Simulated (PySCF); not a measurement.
**Run report: C$_{4}$H$_{4}$F$_{2}$O, excited-state calculation**

System: C$_{4}$H$_{4}$F$_{2}$O, SMILES FC(F)OC1=CC1.
Method: TDDFT PBE0/def2-SVPD, vertical, gas phase, core orbitals frozen in the response (PySCF 2.14.0).

The geometry comes from this level: GFN2-xTB.

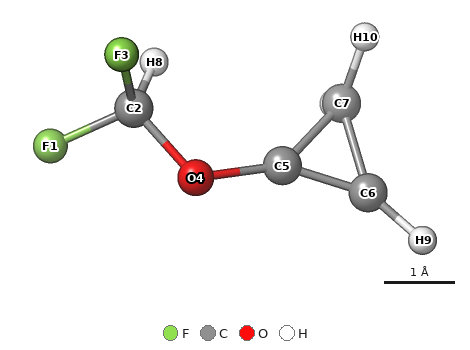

Fig. 1: The input geometry (ball-and-stick view, seen at a tilt; atoms are numbered from 1 in the order of the input). Bond lengths as drawn: C–C 1.30 to 1.52 Å, C–F 1.34 to 1.35 Å, C–H 1.06 to 1.11 Å and C–O 1.34 to 1.36 Å.

## Results in brief

| quantity | value |
| --- | --- |
| outcome | converged |
| total energy | −428.893003 hartree |
| HOMO | −7.26 eV |
| LUMO | 0.21 eV |
| dipole moment | 2.31 D |
| mean polarisability | 52.01 a.u. |
| lowest singlet excitation | 6.60 eV |
| hardware | 1 CPU thread, shared host |
| wall time | 18 s |
| peak memory | 0.73 GiB |

## Input file
```
{"job": {"kind": "uv", "xc": "PBE0", "basis": "def2-SVPD", "nstates": 6, "ntriplets": 2}, "charge": 0, "multiplicity": 1}
F      2.572853    -0.938725    -0.974521
C      1.729595    -0.187180    -0.252474
F      2.442863     0.886098     0.158504
O      0.695233     0.201833    -1.042622
C     -0.520488     0.220348    -0.469316
C     -1.788439     0.480784    -0.516539
C     -1.263704    -0.115324     0.778929
H      1.422444    -0.753271     0.647265
H     -2.642140     0.843031    -1.028396
H     -1.160117     0.516409     1.655235
H     -1.482677    -1.151332     1.017972
```

The first line tells a small driver script what to run in PySCF; the rest is the geometry in Å.

Command:
```bash
OMP_NUM_THREADS=1 python <driver script> task.json out
```

## Log
```
coarse grid: 10088 points
cycle   1  E = -428.7135759717  dE =  1.317e+00  |g| = 7.853e-01  |ddm| = 4.758e+00
cycle   2  E = -428.6109118338  dE =  1.027e-01  |g| = 1.113e+00  |ddm| = 1.900e+00
cycle   3  E = -428.8256350610  dE = -2.147e-01  |g| = 1.049e-01  |ddm| = 1.116e+00
cycle   4  E = -428.8271891329  dE = -1.554e-03  |g| = 6.511e-02  |ddm| = 2.086e-01
cycle   5  E = -428.8280983097  dE = -9.092e-04  |g| = 1.288e-02  |ddm| = 7.871e-02
cycle   6  E = -428.8281324865  dE = -3.418e-05  |g| = 3.418e-03  |ddm| = 2.024e-02
cycle   7  E = -428.8281353360  dE = -2.849e-06  |g| = 2.980e-04  |ddm| = 5.341e-03
final grid: 100736 points
cycle   8  E = -428.8929854229  dE = -2.882e-05  |g| = 9.476e-03  |ddm| = 8.862e-02
cycle   9  E = -428.8929654522  dE =  1.997e-05  |g| = 1.400e-02  |ddm| = 2.445e-02
cycle  10  E = -428.8930027450  dE = -3.729e-05  |g| = 1.591e-03  |ddm| = 1.390e-02
cycle  11  E = -428.8930033172  dE = -5.723e-07  |g| = 3.718e-04  |ddm| = 2.251e-03
cycle  12  E = -428.8930033445  dE = -2.726e-08  |g| = 1.133e-04  |ddm| = 6.403e-04
cycle  13  E = -428.8930033473  dE = -2.853e-09  |g| = 2.892e-05  |ddm| = 1.894e-04
cycle  14  E = -428.8930033475  dE = -1.526e-10  |g| = 1.098e-05  |ddm| = 4.776e-05
```

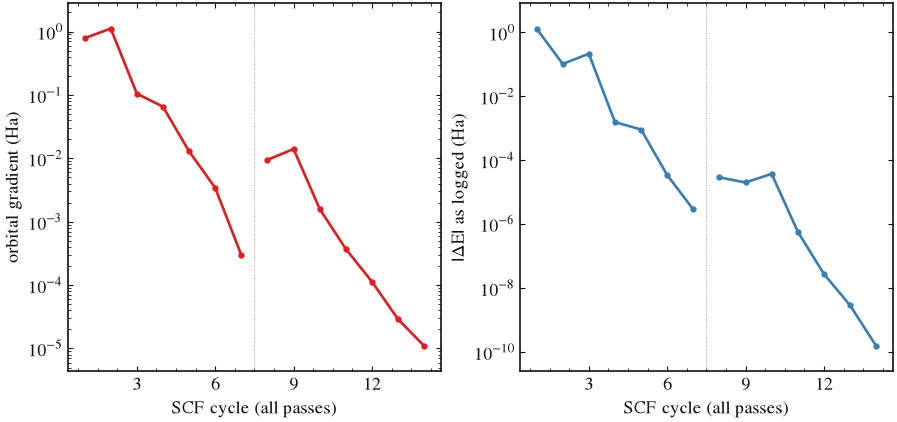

Fig. 2: Convergence of the self-consistent field: orbital gradient and size of the energy change against the SCF cycle. The dotted line marks the change from a coarse to the final integration grid. The first 7 cycles use a coarse grid, the final grid takes over at cycle 8, and the field converges after 14 cycles in all.

```
converged SCF energy = -428.8930033475

Static polarisability (au): isotropic 52.009, principal 41.374 49.140 65.514

Singlet excitations
state   eV       nm        f      main configurations
  1   6.5964    188.0   0.07742   H->L 0.67, H->L+1 0.28
  2   6.7039    184.9   0.05260   H->L+1 0.66, H->L 0.27
  3   7.1386    173.7   0.01922   H->L+2 0.94
  4   7.5609    164.0   0.00315   H-1->L 0.96
  5   7.6684    161.7   0.00821   H->L+3 0.87, H->L+5 0.09
  6   8.0537    153.9   0.01358   H->L+4 0.63, H->L+5 0.30

Triplet excitations (Tamm-Dancoff, eV): 4.3145 6.4548
```

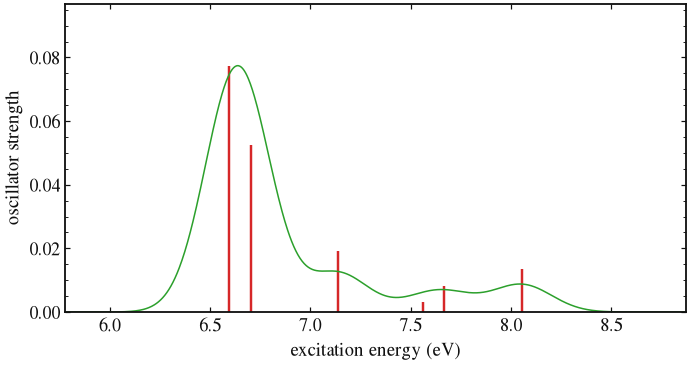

Fig. 3: Computed excitations as sticks (degenerate states added up, dark ones marked on the axis), with a Gaussian envelope of 0.35 eV full width at half maximum, scaled to the tallest. Of the 6 states the lowest lies at 6.60 eV (f = 0.077); the strongest line is at 6.60 eV, or 188 nm (f = 0.077).

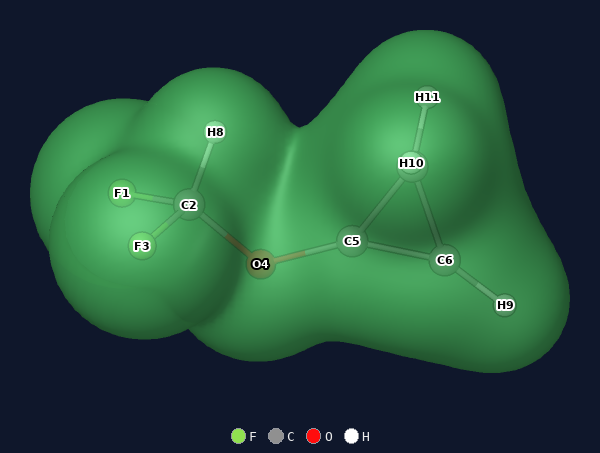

Fig. 4: Isosurface of the total electron density at 0.05 e/Å³ (green), seen at a tilt. At this value the surface is in one piece. On the grid the lowest density along these lines, outside the cores, is 2.2 e/Å³ (C–C, 1.30 Å), 1.8 e/Å³ (C–F, 1.34 Å), 1.9 e/Å³ (C–O, 1.34 Å) and 1.9 e/Å³ (C–H, 1.06 Å).

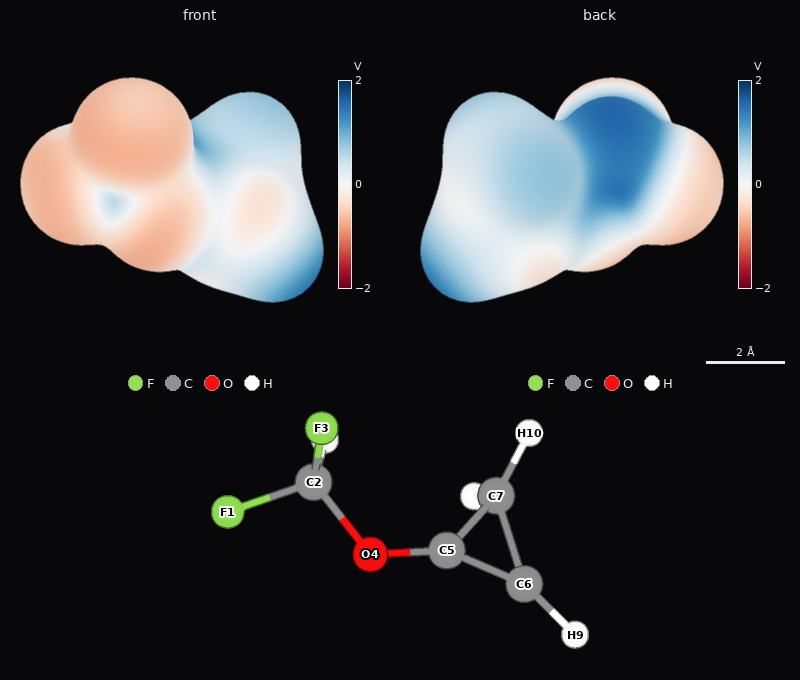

Fig. 5: The electrostatic potential painted on the density surface at 0.002 e/bohr³, seen at a tilt and from behind; the colour scale runs from red (negative) to blue (positive). The bare structure is drawn below in the same view. Its dipole moment is 2.31 D.

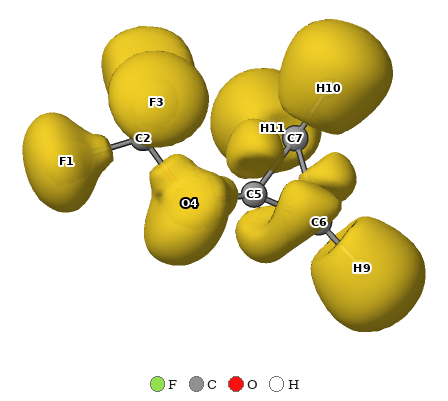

Fig. 6: Isosurface of the ELF at 0.75 (yellow), seen at an oblique angle. Core shells and regions of very low density are left out. Profiles from the grid: C–C (1.30 Å): the ELF peaks at about 0.85 between the atoms (a multiple bond by its length, whose ELF region spreads away from the axis). C–F (1.34 Å): the ELF peaks at about 0.85 between the atoms, which marks a shared but strongly polarised pair.

Hardware: one thread of Arm Neoverse V2. The machine was shared with other jobs.
